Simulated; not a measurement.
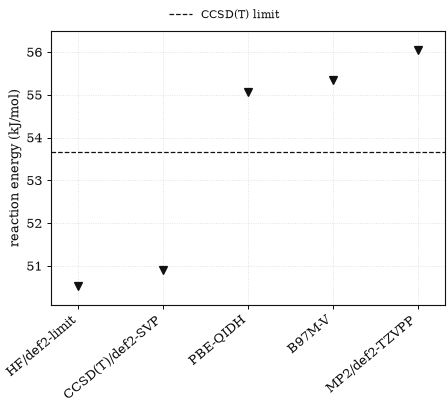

Electronic reaction energy of C₂H₇AlSSi (C[SiH]1[CH2][Al]1[SH]) + C₂H₆SSi (S[SiH]1CC1) → C₃H₈SSi (CS[SiH]1CC1) + CH₅AlSSi ([SH][Al]1[CH2][SiH2]1) (SMILES in brackets) at several levels (functionals in def2-TZVPP unless a basis is named), isolated molecules at PBE0-D4 triple-zeta geometries, minima by their frequencies, no zero-point or thermal terms. The line is frozen-core CCSD(T) at the basis limit (MP2 extrapolated from triple and quadruple zeta, plus CCSD(T) less MP2 in a smaller set). PBE-QIDH holds a correlation term that converges slowly with the basis, so part of the distance to the limit is basis error. No dispersion term is added to PBE-QIDH. The distance of CCSD(T)/def2-SVP and MP2/def2-TZVPP to the limit includes basis error.

> Which level comes closest to the line (CCSD(T) limit), and which misses most?

Closest PBE-QIDH (55.1 kJ/mol), against 53.7 kJ/mol; farthest HF/def2-limit (50.5 kJ/mol).

> Give the values.

| level | kJ/mol | less CCSD(T) limit |
| --- | --- | --- |
| HF/def2-limit | 50.5 | −3.1 |
| CCSD(T)/def2-SVP | 50.9 | −2.8 |
| PBE-QIDH | 55.1 | 1.4 |
| B97M-V | 55.3 | 1.7 |
| MP2/def2-TZVPP | 56.1 | 2.4 |
| CCSD(T) limit | 53.7 | 0.0 |

Known limits of this run: one conformer of each flexible molecule.
